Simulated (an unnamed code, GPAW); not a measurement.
# A Pd chain with one Cl atom in line: relaxation, then transmission at several levels

How well does a Pd chain with one Cl atom in line conduct once its atoms have relaxed, and how much do cheaper levels lose?

Main program and level: GPAW 26.7.0 and the unnamed code; unnamed-code plane waves; relaxation of the junction with the lead ends held, in the first sound run; inputs show where later runs differ.

### Step 1. The starting structure

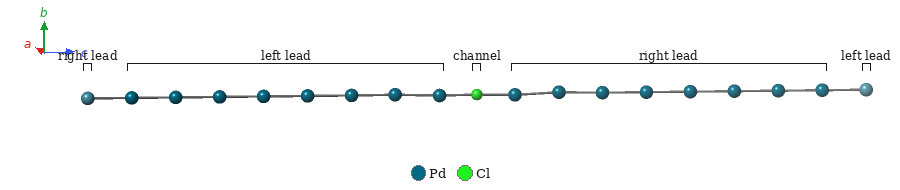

The cell as given, from the side, with the c axis across the page (palladium blue, chlorine green). Some periodic images of atoms are drawn too.

The cell holds 17 atoms: 16 Pd and 1 Cl. Its edges and angles: a = 9.000 Å, b = 9.000 Å, c = 41.767 Å, α = 90.0°, β = 90.0°, γ = 90.0°. Regions: left lead, 8 atoms (8 Pd); channel, 1 atom (1 Cl); right lead, 8 atoms (8 Pd). Vacuum lies along a and b. The structure is stacked along c, and the current runs across the ab planes.

### Step 2. Relaxation

Transmission follows bond lengths closely, so the atoms between the held lead ends are relaxed first, from a slightly shaken start that lets symmetry break.

input.yaml

```yaml
crystal:
  lattice:
    - [9.0, 0.0, 0.0]
    - [0.0, 9.0, 0.0]
    - [0.0, 0.0, 41.7672]
  atoms:
    - { symbol: Pd, position: [0.5, 0.5, 0.0299277902] }
    - { symbol: Pd, position: [0.5, 0.5, 0.0897833707] }
    - { symbol: Pd, position: [0.5, 0.5, 0.1496389511] }
    - { symbol: Pd, position: [0.5, 0.5, 0.2094945316] }
    - { symbol: Pd, position: [0.5, 0.5, 0.269350112] }
    - { symbol: Pd, position: [0.5, 0.5, 0.3292056925] }
    - { symbol: Pd, position: [0.5036708748, 0.5011281043, 0.3886734293] }
    - { symbol: Pd, position: [0.4957991938, 0.4936845958, 0.4489302407] }
    - { symbol: Cl, position: [0.4972981097, 0.4970928135, 0.4998405666] }
    - { symbol: Pd, position: [0.4998271799, 0.4924107239, 0.5517476488] }
    - { symbol: Pd, position: [0.493243848, 0.506198747, 0.6113629126] }
    - { symbol: Pd, position: [0.5, 0.5, 0.6707943075] }
    - { symbol: Pd, position: [0.5, 0.5, 0.730649888] }
    - { symbol: Pd, position: [0.5, 0.5, 0.7905054684] }
    - { symbol: Pd, position: [0.5, 0.5, 0.8503610489] }
    - { symbol: Pd, position: [0.5, 0.5, 0.9102166293] }
    - { symbol: Pd, position: [0.5, 0.5, 0.9700722098] }
kpoints:
  mp_grid: { grid: [1, 1, 2] }
hamiltonian:
  xc: pbe
scf:
  occupations: { method: fermi_dirac, width: 0.1 }
relax:
  f_tol: 0.03
  max_steps: 80
  constraints: [{ sites: [0, 1, 2, 3, 4, 5, 11, 12, 13, 14, 15, 16] }]
```

Run with:

```console
dft run input.yaml --threads 4 --pin off --max-ram 8192MiB --backend cpu --events-out ev --progress --plain --runs-dir out
```

Numbers of over 12 decimals in the logs are rounded to 6 here.

What it wrote:

```text
Engine: dft, aarch64-unknown-linux-gnu
Pseudopotentials: kind: paw
Pseudopotential: Pd, paw, valence charge 18, recommended cutoff 420 eV (normal), Pd.paw
Pseudopotential: Cl, paw, valence charge 7, recommended cutoff 420 eV (normal), Cl.paw
Functional definition: PBE
  parameter kappa = 0.804
  parameter beta = 0.066725
  exchange = pbe_x(kappa = kappa, mu = beta*pi^2/3)
  correlation = pbe_c(beta = beta)
Crystal: 17 atoms, lattice volume = 3383.143 Å³
Basis set: ecut = 420 eV, 66071 PW (Γ), exchange–correlation on 128×128×576 points (8 copies of the dense FFT grid, shifted against one another)
Bands: 177, of which v1, the nominal top of the filled ones, is band 148 counted from 1 (147 counted from 0)
Symmetry: 1 space group operations
Space group: P1 (ITA 1), of the structure as read, at distance tolerance 1.5e-4 Å
k-points: 2
Non-local potential: Pd, projectors of the file, l = 0: 2, l = 1: 2, l = 2: 2, l = 3: 1
Non-local potential: Cl, projectors of the file, l = 0: 2, l = 1: 2, l = 2: 2
PAW form: soft (Blöchl's): semilocal exchange-correlation on the pseudo side does not see the compensation charge
PAW one-centre angular grid: Pd, 590 points (default); XC on 64 Gauss nodes
PAW one-centre angular grid: Cl, 110 points (default); XC on 64 Gauss nodes
Initial density: superposition of atomic densities (neutral atoms: chi_scale 0, normalization atom), corrected by the library's trained network
Initial wavefunctions: pseudopotential atomic-orbital guess
Functional: x = pbe(κ = 0.804, μ = 0.219515), c = pbe(β = 0.066725)
SCF iter   1: F=—  HF=-112607.193430 eV  |F-HF|=—  |Δ(HF+E_count)|=         —  Δρ=9.38e-3  dr2=1.71e1  ethr=1.77e-3  ⟨swp⟩=9.5  Hψ=1640  notcnv=0  defer=9
preconditioner: auto → LDOS  [metal: Δε(μ)=0.048 eV  Ē_g=4.205 eV  σ=0.100 eV  W_gap=0.12  n_scr=364 (ndim 8)  ℏωp=8.3 eV  f_vac=0.785  D(μ)=45.96/eV (n_scr^D=208)  β→1.0]
SCF iter   2: F=—  HF=-112606.661512 eV  |F-HF|=—  |Δ(HF+E_count)|=   5.32e-1  Δρ=4.02e-3  dr2=1.70e0  ethr=1.77e-3  ⟨swp⟩=3.0  Hψ=447  notcnv=0  defer=13
SCF iter   3: F=—  HF=-112606.742121 eV  |F-HF|=—  |Δ(HF+E_count)|=   8.06e-2  Δρ=1.97e-3  dr2=3.68e-1  ethr=5.78e-4  ⟨swp⟩=2.0  Hψ=370  notcnv=0  defer=13
SCF iter   4: F=—  HF=-112606.728331 eV  |F-HF|=—  |Δ(HF+E_count)|=   1.38e-2  Δρ=7.23e-4  dr2=4.72e-2  ethr=1.25e-4  ⟨swp⟩=1.0  Hψ=341  notcnv=0  defer=13
SCF iter   5: F=—  HF=-112606.731773 eV  |F-HF|=—  |Δ(HF+E_count)|=   3.44e-3  Δρ=4.90e-4  dr2=1.56e-2  ethr=1.60e-5  ⟨swp⟩=1.0  Hψ=341  notcnv=0  defer=13
SCF iter   6: F=—  HF=-112606.733237 eV  |F-HF|=—  |Δ(HF+E_count)|=   1.46e-3  Δρ=2.01e-4  dr2=3.22e-3  ethr=5.29e-6  ⟨swp⟩=1.0  Hψ=354  notcnv=0  defer=13
SCF iter   7: F=—  HF=-112606.733825 eV  |F-HF|=—  |Δ(HF+E_count)|=   5.88e-4  Δρ=1.13e-4  dr2=9.83e-4  ethr=1.09e-6  ⟨swp⟩=2.0  Hψ=343  notcnv=0  defer=13
SCF iter   8: F=—  HF=-112606.733925 eV  |F-HF|=—  |Δ(HF+E_count)|=   1.00e-4  Δρ=4.73e-5  dr2=2.01e-4  ethr=3.33e-7  ⟨swp⟩=2.0  Hψ=359  notcnv=0  defer=13
SCF iter   9: F=—  HF=-112606.733946 eV  |F-HF|=—  |Δ(HF+E_count)|=   2.03e-5  Δρ=1.84e-5  dr2=2.48e-5  ethr=6.80e-8  ⟨swp⟩=2.0  Hψ=363  notcnv=0  defer=13
SCF iter  10: F=-112606.733952 eV  HF=-112606.733957 eV  |F-HF|=5.40e-6  |Δ(HF+E_count)|=   1.14e-5  Δρ=1.12e-5  dr2=8.54e-6  ethr=7.63e-9  ⟨swp⟩=4.0  Hψ=1129  notcnv=0
SCF 1 converged in 10 iterations: F = -112606.733952 eV  dr2 = 8.54e-6
  greatest PAW one-centre occupation: 1.000 electrons in one spin orbital (limit 2), on the Pd atom at site 7 (counted from 0), in its partial waves of l = 0
relax step   1: F+E_penalty+E_count = -112606.73395179 eV  Δ(F+E_penalty+E_count) = +0.000e0 eV  max|allowed force component| = 2.013e0 eV/Å  Δτ_max = 0.0000 Å  (10 SCF iters, dr2 threshold 2.25e-5 eV, accepted)
Initial density: handed on by an earlier stage of this run
Initial wavefunctions: those handed on with the density
iter 1 solved again at ethr=1.48e-4 eV; its pass at ethr=3.10e-3 eV (dr2=4.35e-1 eV) is discarded
SCF iter   1: F=—  HF=-112606.944764 eV  |F-HF|=—  |Δ(HF+E_count)|=         —  Δρ=3.00e-3  dr2=4.60e-1  ethr=1.48e-4  ⟨swp⟩=1.0  Hψ=1158  notcnv=0  defer=13
preconditioner: auto → LDOS  [metal: Δε(μ)=0.007 eV  Ē_g=4.267 eV  σ=0.100 eV  W_gap=0.02  n_scr=364 (ndim 8)  ℏωp=8.3 eV  f_vac=0.787  D(μ)=50.51/eV (n_scr^D=264)  β→1.0]
SCF iter   2: F=—  HF=-112606.908465 eV  |F-HF|=—  |Δ(HF+E_count)|=   3.63e-2  Δρ=1.03e-3  dr2=4.89e-2  ethr=1.48e-4  ⟨swp⟩=2.0  Hψ=500  notcnv=0  defer=13
SCF iter   3: F=—  HF=-112606.915118 eV  |F-HF|=—  |Δ(HF+E_count)|=   6.65e-3  Δρ=7.48e-4  dr2=2.68e-2  ethr=1.66e-5  ⟨swp⟩=2.0  Hψ=613  notcnv=0  defer=13
SCF iter   4: F=—  HF=-112606.911599 eV  |F-HF|=—  |Δ(HF+E_count)|=   3.52e-3  Δρ=2.31e-4  dr2=4.95e-3  ethr=9.07e-6  ⟨swp⟩=2.0  Hψ=575  notcnv=0  defer=13
SCF iter   5: F=—  HF=-112606.911837 eV  |F-HF|=—  |Δ(HF+E_count)|=   2.38e-4  Δρ=1.55e-4  dr2=1.72e-3  ethr=1.68e-6  ⟨swp⟩=2.0  Hψ=504  notcnv=0  defer=13
SCF iter   6: F=—  HF=-112606.911788 eV  |F-HF|=—  |Δ(HF+E_count)|=   4.93e-5  Δρ=6.78e-5  dr2=4.16e-4  ethr=5.84e-7  ⟨swp⟩=2.0  Hψ=343  notcnv=0  defer=13
SCF iter   7: F=—  HF=-112606.911901 eV  |F-HF|=—  |Δ(HF+E_count)|=   1.14e-4  Δρ=2.91e-5  dr2=5.39e-5  ethr=1.41e-7  ⟨swp⟩=2.0  Hψ=439  notcnv=0  defer=13
SCF iter   8: F=-112606.911912 eV  HF=-112606.911916 eV  |F-HF|=3.98e-6  |Δ(HF+E_count)|=   1.46e-5  Δρ=1.13e-5  dr2=9.64e-6  ethr=1.83e-8  ⟨swp⟩=4.0  Hψ=1129  notcnv=0
SCF 2 converged in 8 iterations: F = -112606.911912 eV  dr2 = 9.64e-6
relax step   2: F+E_penalty+E_count = -112606.91191178 eV  Δ(F+E_penalty+E_count) = -1.780e-1 eV  max|allowed force component| = 7.353e-1 eV/Å  Δτ_max = 0.0851 Å  (8 SCF iters, dr2 threshold 1.00e-4 eV, accepted)
iter 1 solved again at ethr=3.70e-4 eV; its pass at ethr=3.10e-3 eV (dr2=1.09e0 eV) is discarded
SCF iter   1: F=—  HF=-112607.175975 eV  |F-HF|=—  |Δ(HF+E_count)|=         —  Δρ=4.72e-3  dr2=7.57e-1  ethr=3.70e-4  ⟨swp⟩=1.0  Hψ=1153  notcnv=0  defer=15
preconditioner: auto → LDOS  [metal: Δε(μ)=0.033 eV  Ē_g=4.214 eV  σ=0.100 eV  W_gap=0.08  n_scr=364 (ndim 8)  ℏωp=8.3 eV  f_vac=0.786  D(μ)=51.18/eV (n_scr^D=264)  β→1.0]
SCF iter   2: F=—  HF=-112607.111091 eV  |F-HF|=—  |Δ(HF+E_count)|=   6.49e-2  Δρ=2.99e-3  dr2=3.77e-1  ethr=2.56e-4  ⟨swp⟩=3.5  Hψ=668  notcnv=0  defer=15
SCF iter   3: F=—  HF=-112607.020797 eV  |F-HF|=—  |Δ(HF+E_count)|=   9.03e-2  Δρ=7.91e-4  dr2=4.18e-2  ethr=1.28e-4  ⟨swp⟩=2.5  Hψ=645  notcnv=0  defer=15
SCF iter   4: F=—  HF=-112607.018646 eV  |F-HF|=—  |Δ(HF+E_count)|=   2.15e-3  Δρ=3.78e-4  dr2=1.37e-2  ethr=1.42e-5  ⟨swp⟩=2.0  Hψ=500  notcnv=0  defer=15
SCF iter   5: F=—  HF=-112607.019318 eV  |F-HF|=—  |Δ(HF+E_count)|=   6.72e-4  Δρ=1.80e-4  dr2=4.24e-3  ethr=4.66e-6  ⟨swp⟩=1.0  Hψ=354  notcnv=0  defer=15
SCF iter   6: F=—  HF=-112607.019381 eV  |F-HF|=—  |Δ(HF+E_count)|=   6.35e-5  Δρ=9.31e-5  dr2=8.14e-4  ethr=1.44e-6  ⟨swp⟩=2.0  Hψ=341  notcnv=0  defer=15
SCF iter   7: F=—  HF=-112607.019346 eV  |F-HF|=—  |Δ(HF+E_count)|=   3.51e-5  Δρ=6.91e-5  dr2=5.64e-4  ethr=2.76e-7  ⟨swp⟩=1.0  Hψ=408  notcnv=0  defer=15
SCF iter   8: F=—  HF=-112607.019355 eV  |F-HF|=—  |Δ(HF+E_count)|=   9.15e-6  Δρ=4.02e-5  dr2=6.36e-5  ethr=1.91e-7  ⟨swp⟩=1.0  Hψ=339  notcnv=0  defer=15
SCF iter   9: F=—  HF=-112607.019352 eV  |F-HF|=—  |Δ(HF+E_count)|=   2.83e-6  Δρ=1.54e-5  dr2=4.01e-5  ethr=1.15e-8  ⟨swp⟩=5.0  Hψ=1140  notcnv=0
SCF iter  10: F=-112607.019362 eV  HF=-112607.019364 eV  |F-HF|=2.43e-6  |Δ(HF+E_count)|=   1.21e-5  Δρ=8.29e-6  dr2=5.16e-6  ethr=1.15e-8  ⟨swp⟩=3.0  Hψ=855  notcnv=0
SCF 3 converged in 10 iterations: F = -112607.019362 eV  dr2 = 5.16e-6
relax step   3: F+E_penalty+E_count = -112607.01936205 eV  Δ(F+E_penalty+E_count) = -1.075e-1 eV  max|allowed force component| = 1.363e-1 eV/Å  Δτ_max = 0.2000 Å  (10 SCF iters, dr2 threshold 3.38e-5 eV, accepted)
[...]
relax step   4: F+E_penalty+E_count = -112607.09087848 eV  Δ(F+E_penalty+E_count) = -7.152e-2 eV  max|allowed force component| = 1.548e-1 eV/Å  Δτ_max = 0.1956 Å  (11 SCF iters, dr2 threshold 1.16e-6 eV, accepted)
[...]
relax step   5: F+E_penalty+E_count = -112607.10646997 eV  Δ(F+E_penalty+E_count) = -1.559e-2 eV  max|allowed force component| = 1.044e-1 eV/Å  Δτ_max = 0.2000 Å  (10 SCF iters, dr2 threshold 1.50e-6 eV, accepted)
[...]
relax step   6: F+E_penalty+E_count = -112607.11120128 eV  Δ(F+E_penalty+E_count) = -4.731e-3 eV  max|allowed force component| = 4.597e-2 eV/Å  Δτ_max = 0.1034 Å  (9 SCF iters, dr2 threshold 4.96e-6 eV, accepted)
[...]
relax step   7: F+E_penalty+E_count = -112607.11261054 eV  Δ(F+E_penalty+E_count) = -1.409e-3 eV  max|allowed force component| = 1.409e-2 eV/Å  Δτ_max = 0.0739 Å  (10 SCF iters, accepted)
[...]
relax step   8: F+E_penalty+E_count = -112607.11358893 eV  Δ(F+E_penalty+E_count) = -9.784e-4 eV  max|allowed force component| = 2.616e-2 eV/Å  Δτ_max = 0.0978 Å  (11 SCF iters, accepted)
[...]
relax step   9: F+E_penalty+E_count = -112607.11400803 eV  Δ(F+E_penalty+E_count) = -4.191e-4 eV  max|allowed force component| = 1.602e-2 eV/Å  Δτ_max = 0.0615 Å  (10 SCF iters, accepted)
SCF iter   1: F=—  HF=-112607.116351 eV  |F-HF|=—  |Δ(HF+E_count)|=         —  Δρ=6.82e-4  dr2=1.41e-2  ethr=6.13e-5  ⟨swp⟩=4.0  Hψ=673  notcnv=0  defer=21
preconditioner: auto → LDOS  [metal: Δε(μ)=0.055 eV  Ē_g=4.147 eV  σ=0.100 eV  W_gap=0.14  n_scr=364 (ndim 8)  ℏωp=8.3 eV  f_vac=0.785  D(μ)=54.14/eV (n_scr^D=306)  β→1.0]
SCF iter   2: F=—  HF=-112607.115495 eV  |F-HF|=—  |Δ(HF+E_count)|=   8.56e-4  Δρ=4.53e-4  dr2=9.88e-3  ethr=4.79e-6  ⟨swp⟩=2.5  Hψ=674  notcnv=0  defer=21
SCF iter   3: F=—  HF=-112607.112872 eV  |F-HF|=—  |Δ(HF+E_count)|=   2.62e-3  Δρ=6.09e-5  dr2=2.05e-4  ethr=3.35e-6  ⟨swp⟩=2.0  Hψ=578  notcnv=0  defer=21
SCF iter   4: F=—  HF=-112607.112908 eV  |F-HF|=—  |Δ(HF+E_count)|=   3.56e-5  Δρ=3.57e-5  dr2=6.88e-5  ethr=6.94e-8  ⟨swp⟩=2.0  Hψ=605  notcnv=0  defer=21
SCF iter   5: F=—  HF=-112607.114175 eV  |F-HF|=—  |Δ(HF+E_count)|=   1.27e-3  Δρ=1.66e-5  dr2=2.16e-5  ethr=2.33e-8  ⟨swp⟩=2.0  Hψ=493  notcnv=0  defer=21
SCF iter   6: F=—  HF=-112607.114180 eV  |F-HF|=—  |Δ(HF+E_count)|=   5.64e-6  Δρ=1.07e-5  dr2=7.92e-6  ethr=7.31e-9  ⟨swp⟩=2.0  Hψ=349  notcnv=0  defer=21
SCF iter   7: F=—  HF=-112607.114181 eV  |F-HF|=—  |Δ(HF+E_count)|=   9.67e-7  Δρ=6.17e-6  dr2=2.75e-6  ethr=2.68e-9  ⟨swp⟩=2.0  Hψ=349  notcnv=0  defer=21
SCF iter   8: F=—  HF=-112607.114181 eV  |F-HF|=—  |Δ(HF+E_count)|=   2.10e-8  Δρ=2.09e-6  dr2=2.60e-7  ethr=9.31e-10  ⟨swp⟩=2.0  Hψ=500  notcnv=0  defer=21
SCF iter   9: F=-112607.114181 eV  HF=-112607.114181 eV  |F-HF|=5.33e-9  |Δ(HF+E_count)|=   6.51e-8  Δρ=9.27e-7  dr2=5.87e-8  ethr=3.39e-11  ⟨swp⟩=4.0  Hψ=1130  notcnv=0
smearing: bands 147 to 148 share 1.786 electrons (they would hold 1.000 with every lower band full and every higher one empty; bands counted from 0; each is filled to between 0.4160 and 0.4661 of a full level; at each k-point the levels lie within 9.7e-3 eV, against a smearing width of 0.1000 eV). The entropy term TS of this state is 1.7018 eV
SCF 10 converged in 9 iterations: F = -112607.114181 eV  dr2 = 5.87e-8
relax step  10: F+E_penalty+E_count = -112607.11418134 eV  Δ(F+E_penalty+E_count) = -1.733e-4 eV  max|allowed force component| = 3.912e-3 eV/Å  Δτ_max = 0.0382 Å  (9 SCF iters, accepted)
SCF converged after 9 iterations
Free energy (F): -112607.114181 eV
Harris-Foulkes:  -112607.114181 eV  (|F-HF|=5.33e-9)
Internal energy: -112605.412390 eV  (E = F + TS)
E sigma→0 (E₀):  -112606.263286 eV
Entropy (-TS):   -1.701791 eV (-100.105 meV/atom)
Fermi energy:    -3.505147 eV
--- Per-component energies (eV) ---
  E_band       = -8630.456669
  E_kinetic    = 8393.413817
  E_local      = -101518.836680  (includes V_loc(G=0)·N_el)
  E_nonlocal   = 3548.177302
  E_hartree    = 44851.665605
  E_xc         = -2755.637303
  E_vxc        = -3435.429251  (∫ρ·V_xc dr)
  E_paw        = -60697.152914  (= ΣΔE_a)
  E_vpaw       = -5321.124796  (= ΣTr[D̂ρ^β])
  E_aug_tail   = 0.003383  (compensation charges beyond the density's cutoff)
  E_ewald      = -4427.045599
  E_smearing   = -1.701791  (= −TS)
  E_closure    = 0.000000  (closes the sum)
  Σ components = -112607.114181   (vs F -112607.114181, Δ=0.00e0)
--- Forces (eV/Å), atoms counted from 1 ---
  atom   1  Pd    -0.00018502    -0.00076546    -0.00523027
  atom   2  Pd     0.00030877     0.00078841    -0.00351936
  atom   3  Pd    -0.00001451    -0.00022659     0.02582452
  atom   4  Pd     0.00028099     0.00071169    -0.05116614
  atom   5  Pd     0.00784532     0.02166324     0.07073332
  atom   6  Pd    -0.00889080    -0.01948725     0.02136953
  atom   7  Pd    -0.00278868    -0.00239519    -0.00191050
  atom   8  Pd     0.00157949    -0.00003328    -0.00173118
  atom   9  Cl    -0.00047702    -0.00224198     0.00296071
  atom  10  Pd    -0.00087487     0.00178335    -0.00301901
  atom  11  Pd     0.00254625    -0.00168252     0.00391223
  atom  12  Pd     0.00433877    -0.02069379    -0.02173007
  atom  13  Pd    -0.00320165     0.02229033    -0.07060333
  atom  14  Pd    -0.00027212     0.00063505     0.05099774
  atom  15  Pd    -0.00005707    -0.00028536    -0.02562726
  atom  16  Pd    -0.00014530     0.00080838     0.00354782
  atom  17  Pd     0.00001440    -0.00078702     0.00517251
  max |Σ_I F_I| component: 8.20e-5 eV/Å
--- Relaxed structure (10 steps of the walk, 10 accepted, 0 SCFs on fresh bases) ---
  F+E_penalty+E_count = -112607.11418134 eV   max|allowed force component| = 3.912e-3 eV/Å
  atoms:
    - { symbol: Pd, position: [0.5, 0.5, 0.0299277902] }
    - { symbol: Pd, position: [0.5, 0.5, 0.0897833707] }
    - { symbol: Pd, position: [0.5, 0.5, 0.1496389511] }
    - { symbol: Pd, position: [0.5, 0.5, 0.2094945316] }
    - { symbol: Pd, position: [0.5, 0.5, 0.269350112] }
    - { symbol: Pd, position: [0.5, 0.5, 0.3292056925] }
    - { symbol: Pd, position: [0.524175, 0.561410, 0.387417] }
    - { symbol: Pd, position: [0.489923, 0.484579, 0.445517] }
    - { symbol: Cl, position: [0.505391, 0.547339, 0.499979] }
    - { symbol: Pd, position: [0.505286, 0.482006, 0.554416] }
    - { symbol: Pd, position: [0.489298, 0.564158, 0.612534] }
    - { symbol: Pd, position: [0.5, 0.5, 0.6707943075] }
    - { symbol: Pd, position: [0.5, 0.5, 0.730649888] }
    - { symbol: Pd, position: [0.5, 0.5, 0.7905054684] }
    - { symbol: Pd, position: [0.5, 0.5, 0.8503610489] }
    - { symbol: Pd, position: [0.5, 0.5, 0.910217] }
    - { symbol: Pd, position: [0.5, 0.5, 0.9700722098] }
```

Wall time 3.5 min (4 threads of Arm Neoverse V1, shared host); peak memory 4.9 GiB.

This run has no spin polarisation although its electron count is odd.

The steps of the relaxation:

```tsv
step	energy less that of the first step (eV)	largest force component (eV/Å)
1	0.0000	2.0133
2	-0.1780	0.7353
3	-0.2854	0.1363
4	-0.3569	0.1548
5	-0.3725	0.1044
6	-0.3772	0.0460
7	-0.3787	0.0141
8	-0.3796	0.0262
9	-0.3801	0.0160
10	-0.3802	0.0039
```

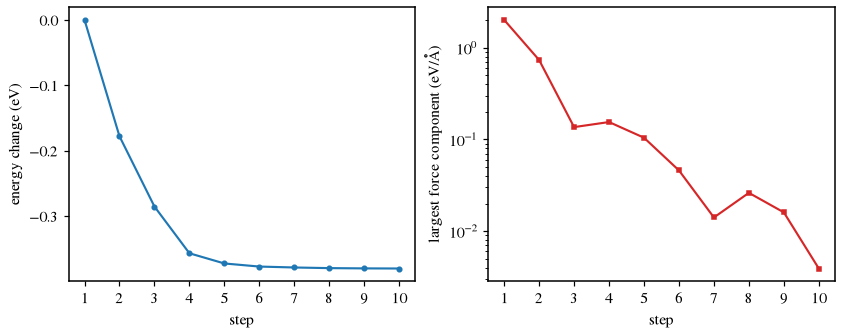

Energy and largest force along the relaxation.

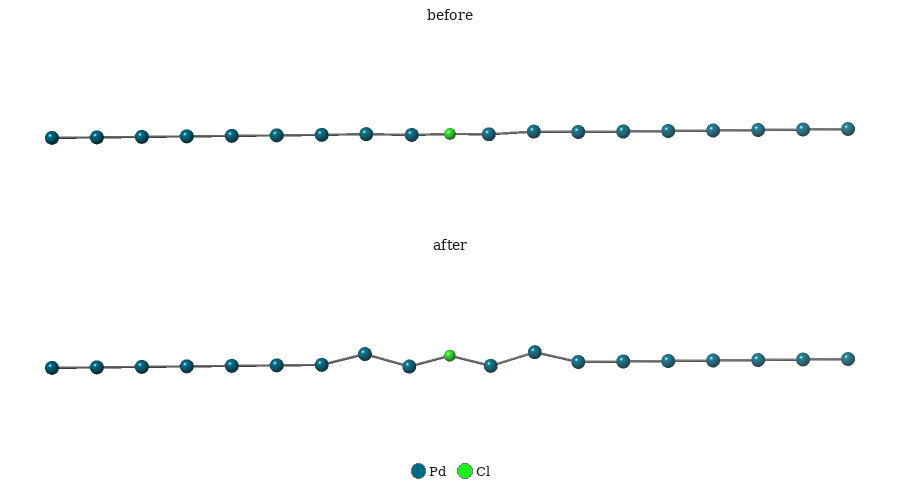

The structure before and after the relaxation, drawn at the same scale.

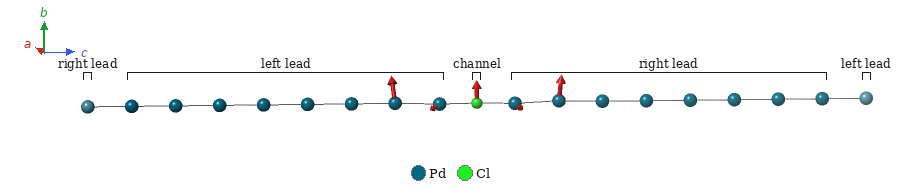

Displacements in the relaxation, exaggerated; the longest in the cell stands for 0.58 Å. Some periodic images of atoms are drawn too.

The atoms that moved most (Å):

```tsv
atom	dx	dy	dz	length
Pd7	0.185	0.543	-0.052	0.575
Pd11	-0.036	0.522	0.049	0.525
Cl9	0.073	0.452	0.006	0.458
Pd8	-0.053	-0.082	-0.143	0.173
Pd10	0.049	-0.094	0.111	0.154
```

This step gave:

* free energy: -112607.1142 eV
* smearing term TS: 1.702 eV
* symmetry operations: 1

The relaxation lowered the energy of the cell by 0.380 eV.

[end of part 1 of 3]

[Logs are printed without paths, hosts, clocks, repeated set-up lines and the standing remarks that a program may print on its own settings, such as how far it seeks lower states.]

[Hosts, paths, dates, database ids (printed as entryN), source tags and the programs' standing remarks are cut or masked in the printed files.]
